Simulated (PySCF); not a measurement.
## Electronic structure of H$_{12}$OSi$_{5}$ (SMILES [SiH3]O[Si]([SiH3])([SiH3])[SiH3]) in real space

Input

```
{"job": {"kind": "nmr", "xc": "PBE0", "basis": "pcSseg-1"}, "charge": 0, "multiplicity": 1}
Si    -0.533431     0.008535     2.226301
Si    -0.042340     0.340287    -0.051051
Si     0.297731     2.623260    -0.459961
Si    -1.872143    -0.428661    -1.313549
O      1.354418    -0.485183    -0.480169
Si     1.982099    -2.021494    -0.432385
H     -0.769026    -1.441382     2.512497
H      0.586076     0.493065     3.092075
H     -1.774950     0.772947     2.564013
H      1.436635     3.143130     0.357680
H     -0.947830     3.361926    -0.081430
H      0.583654     2.864396    -1.907661
H     -2.107491    -1.885988    -1.067514
H     -1.640267    -0.220575    -2.776563
H     -3.093440     0.331925    -0.901424
H      1.158130    -2.944390    -1.271721
H      1.988839    -2.531101     0.973617
H      3.374663    -1.974631    -0.956470
```

Command:

```sh
OMP_NUM_THREADS=1 python cluster_run.py task.json out
```

Geometry: PBE0-D3(BJ)/def2-SVP.

These are results of PBE0/pcSseg-1, SCF density, gas phase, non-relativistic (PySCF 2.14.0), not measurements.

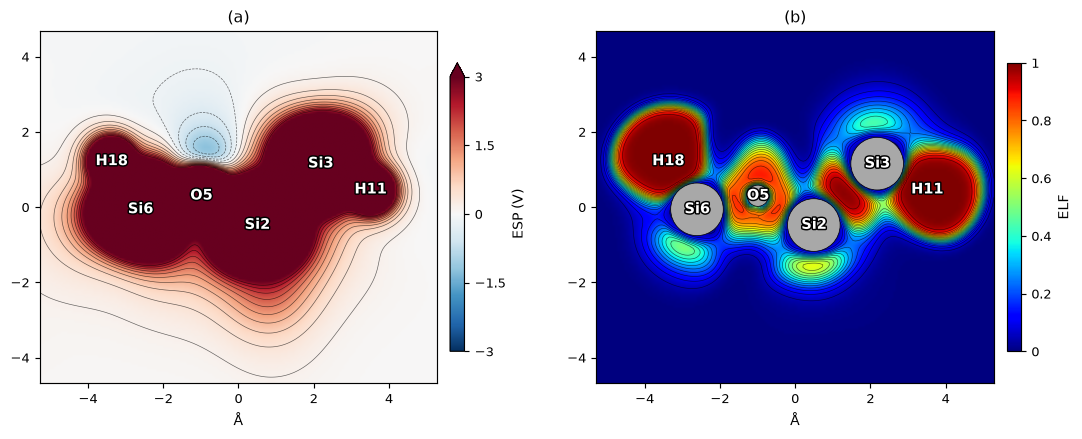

Figure 1. (a) electrostatic potential; (b) ELF on the plane of atoms Si2, Si3 and H11. Grey discs cover the atomic cores in the ELF map.

**What does the map show?**

The section cuts through Si, O and H sites. Si–O (1.66 Å): the ELF peaks at about 0.85 between the atoms (a polar covalent bond). Si–Si (2.34 Å): the ELF peaks at about 1 between the atoms: localised, covalent bonding. Si–H (1.49 Å): the ELF climbs to about 1 towards the hydrogen, as it does in any bond to H. The ELF also peaks beside O5, away from the bonds: lone-pair regions. In this plane, outside the dense part of the molecule, the potential is most negative (−1.2 V) near O5.

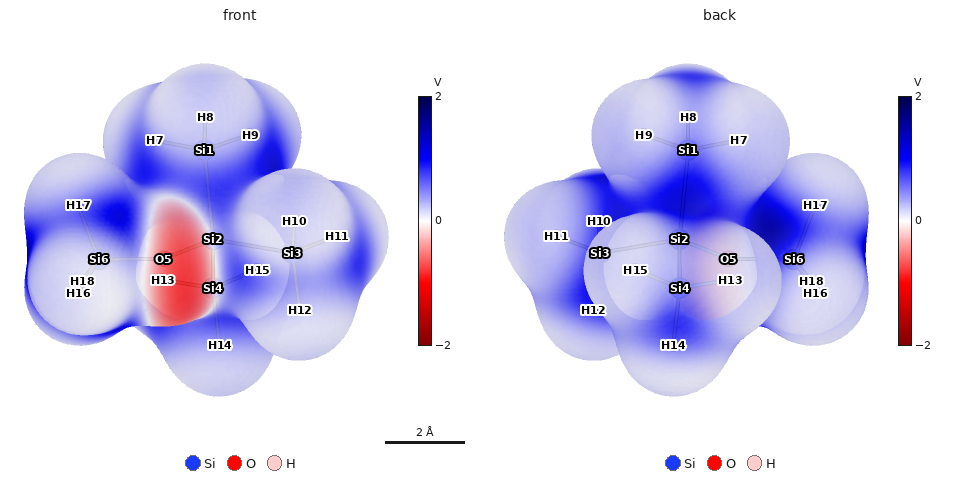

Figure 2. The electrostatic potential painted on the density surface at 0.002 e/bohr³, seen from the front and from behind; red is negative and blue positive.

**Which sites attract a positive test charge, and which a negative one?**

A positive charge is drawn to the negative regions and a negative charge to the positive ones. The most negative region (about −0.8 V) lies over O5, the most positive (about +1.5 V) over Si6.

**What dipole moment does the calculation give?**

Its dipole moment is 0.35 D.

The PBE0/pcSseg-1 NMR shielding run behind this (18 atoms in its input) took 35 s (wall time) on one thread of Arm Neoverse V2, with a peak memory of 1 GiB. The host was shared with other jobs.
